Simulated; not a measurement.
**Run report: Ir, single-point calculation**

Ir (Fm-3m, 1 atom in the cell), computed with DFT, r2SCAN, PAW with the program's default frozen-core files, scalar-relativistic, no spin polarisation.

It belongs to a series of runs on one base structure; here: PAW files. Figures and captions count atoms from 1; the log counts them from 0 in places.

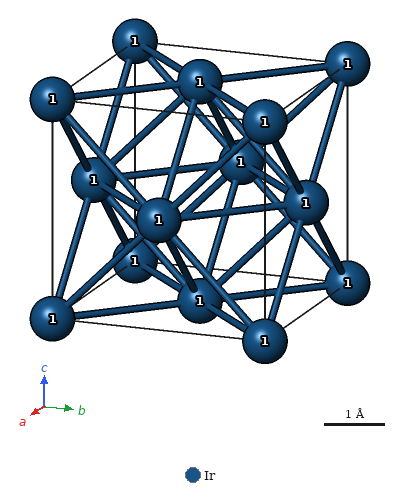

Fig. 1: The input geometry (ball-and-stick view of the cell 4 times as large as that of the calculation, set on its symmetry axes, seen slightly off an axis; atoms are numbered from 1 in the order of the input).

Input file
```yaml
crystal:
  lattice:
    - [0.0, 1.9220874311, 1.9220874311]
    - [1.9220874311, 0.0, 1.9220874311]
    - [1.9220874311, 1.9220874311, 0.0]
  atoms:
    - { symbol: Ir, position: [0.0, 0.0, 0.0] }
kpoints:
  mp_grid: { grid: [23, 23, 23] }
scf:
  occupations: { method: fermi_dirac, width: 0.05 }
hamiltonian:
  xc: r2scan
  pseudopotentials: { kind: paw }
output:
  forces: true
  stress: true
  eigenvalues: true
```

Command:
```bash
dft run input.yaml --threads 1 --pin off --max-ram 3072MiB --backend cpu --events-out ev --progress --plain --runs-dir out
```

Output
```
Engine: dft, aarch64-unknown-linux-gnu
Pseudopotentials: kind: paw
Pseudopotential: Ir, paw, valence charge 17, recommended cutoff 500 eV (meta_gga), Ir.paw
Functional definition: r2SCAN
  parameter k0 = 0.174
  parameter k1 = 0.065
  parameter a1 = 4.9479
  exchange = r2scan_x(k0 = k0, k1 = k1, a1 = a1)
  correlation = r2scan_c
Crystal: 1 atoms, lattice volume = 14.202 Å³
Basis set: ecut = 500 eV, 339 PW (Γ), exchange–correlation on 80×80×80 points (64 copies of the dense FFT grid, shifted against one another)
Bands: 13, of which v1, the nominal top of the filled ones, is band 9 counted from 1 (8 counted from 0)
Symmetry: 48 space group operations
Space group: Fm-3m (ITA 225), of the structure as read, at distance tolerance 2.4e-5 Å
k-points: 364 of 12167
Non-local potential: Ir, projectors of the file, l = 0: 3, l = 1: 2, l = 2: 2, l = 3: 1
PAW form: soft (Blöchl's): semilocal exchange-correlation on the pseudo side does not see the compensation charge
PAW frozen core: Ir, regenerated for the run's functional (the file was generated under x = pbe(κ = 0.804, μ = 0.2195149727645171), c = pbe(β = 0.06672455060314922))
PAW one-centre angular grid: Ir, 590 points (default); XC on 160 Gauss nodes
Initial density: superposition of atomic densities (neutral atoms: chi_scale 0, normalization atom), corrected by the library's trained network
Initial wavefunctions: pseudopotential atomic-orbital guess
Functional: x = r2scan, c = r2scan; τ floored in thin density (d = 2e-4 eV/Å³)
SCF iter   1: F=—  HF=-11948.702465 eV  |F-HF|=—  |Δ(HF+E_count)|=         —  Δρ=1.10e-2  dr2=7.39e-3  dr2_τ=3.71e-2  ethr=1.77e-3  ⟨swp⟩=5.3  Hψ=27503  notcnv=0
preconditioner: auto → none  [metal: Δε(μ)=0.007 eV  Ē_g=14.872 eV  σ=0.050 eV  W_gap=0.03  n_scr=0 (ndim 8)  ℏωp=29.6 eV  f_vac=0.000  D(μ)=0.69/eV (n_scr^D=8)]
SCF iter   2: F=—  HF=-11948.728984 eV  |F-HF|=—  |Δ(HF+E_count)|=   2.65e-2  Δρ=5.20e-3  dr2=8.55e-4  dr2_τ=4.28e-4  ethr=4.35e-5  ⟨swp⟩=2.0  Hψ=10901  notcnv=0  defer=14
SCF iter   3: F=—  HF=-11948.729675 eV  |F-HF|=—  |Δ(HF+E_count)|=   6.90e-4  Δρ=1.61e-3  dr2=7.74e-5  dr2_τ=2.66e-5  ethr=5.03e-6  ⟨swp⟩=2.1  Hψ=5713  notcnv=0  defer=14
SCF iter   4: F=—  HF=-11948.729752 eV  |F-HF|=—  |Δ(HF+E_count)|=   7.73e-5  Δρ=1.32e-4  dr2=8.90e-7  dr2_τ=9.59e-8  ethr=4.56e-7  ⟨swp⟩=2.2  Hψ=6675  notcnv=0  defer=14
iter 5 did not close the SCF: its close was put off for the readings that it lacked (scf_convergence_deferred on its scf_iter line)
SCF iter   5: F=-11948.729753 eV  HF=-11948.729753 eV  |F-HF|=3.86e-10  |Δ(HF+E_count)|=   7.94e-7  Δρ=3.37e-5  dr2=9.56e-8  dr2_τ=1.38e-8  ethr=5.23e-9  ⟨swp⟩=2.0  Hψ=7135  notcnv=0  defer=14
SCF iter   6: F=-11948.729753 eV  HF=-11948.729753 eV  |F-HF|=1.11e-9  |Δ(HF+E_count)|=   3.22e-8  Δρ=1.04e-5  dr2=1.01e-8  dr2_τ=9.12e-10  ethr=5.63e-10  ⟨swp⟩=2.2  Hψ=15903  notcnv=0
SCF 1 converged in 6 iterations: F = -11948.729753 eV  dr2 = 1.01e-8
  greatest PAW one-centre occupation: 1.000 electrons in one spin orbital (limit 2), on the Ir atom at site 0 (counted from 0), in its partial waves of l = 0
SCF converged after 6 iterations
Free energy (F): -11948.729753 eV
Harris-Foulkes:  -11948.729753 eV  (|F-HF|=1.11e-9)
Internal energy: -11948.724136 eV  (E = F + TS)
E sigma→0 (E₀):  -11948.726944 eV
Entropy (-TS):   -0.005617 eV (-5.617 meV/atom)
Fermi energy:    25.426532 eV
--- Per-component energies (eV) ---
  E_band       = -102.532481
  E_kinetic    = 623.482175
  E_local      = -1070.560597  (includes V_loc(G=0)·N_el)
  E_nonlocal   = 73.916806
  E_hartree    = 411.599109
  E_xc         = -255.488230
  E_vxc        = -333.598539  (∫ρ·V_xc dr)
  E_paw        = -9249.693590  (= ΣΔE_a)
  E_vpaw       = -239.674405  (= ΣTr[D̂ρ^β])
  E_aug_tail   = -0.000017  (compensation charges beyond the density's cutoff)
  E_vtau       = 20.707179  (kinetic-family band-sum trace: ∫τ·v_τ [+ j·A + Jᵃ·Aᵃ] dr)
  E_ewald      = -2481.662898
  E_core_change = -0.316894  (= ΣΔE_core)
  E_smearing   = -0.005617  (= −TS)
  E_closure    = 0.000000  (closes the sum)
  Σ components = -11948.729753   (vs F -11948.729753, Δ=0.00e0)
--- Forces (eV/Å), atoms counted from 1 ---
  atom   1  Ir    -0.00000000     0.00000000     0.00000000
  max |Σ_I F_I| component: 4.93e-32 eV/Å
--- Stress (GPa, compression-positive) ---
       -0.017109       0.000000       0.000000
        0.000000      -0.017109      -0.000000
        0.000000       0.000000      -0.017109
  P = ⅓ Tr σ = -0.0171 GPa (-0.171 kbar)
--- Band table (eV; the first three rows and the last of 364) ---
  k-point 0: bands = ["-69.4785", "-25.3116", "-25.3116", "-25.3116", "13.9867", "21.4729", "21.4729", "21.4729", "24.1700", "24.1700", "39.7225", "45.4953", "45.4953"]
  k-point 1: bands = ["-69.4772", "-25.3278", "-25.3138", "-25.3138", "14.0753", "21.4244", "21.5113", "21.5113", "24.1446", "24.1446", "39.8755", "45.0828", "45.6408"]
  k-point 2: bands = ["-69.4732", "-25.3750", "-25.3202", "-25.3202", "14.3356", "21.2921", "21.6177", "21.6177", "24.0808", "24.0808", "40.3124", "44.1268", "46.0701"]
  k-point 363: bands = ["-69.3804", "-25.8794", "-25.8518", "-25.6254", "19.0066", "20.2013", "20.6475", "23.5878", "26.9788", "33.7225", "34.6836", "35.4099", "39.4496"]
```

Key numbers

```csv
quantity,value
outcome,converged
space group (tolerance 0.01 Å),Fm-3m (225)
electrons treated,17
free energy,−11948.7298 eV
Fermi energy,25.427 eV
pressure,−0.02 GPa
largest force (length of the vector),under 0.001 eV/Å
hardware,"1 thread of Arm Neoverse V2, 24 GiB of memory available, shared host"
wall time,6.8 s
peak memory,0.38 GiB
```

Spin–orbit coupling is left out, which matters for Ir.
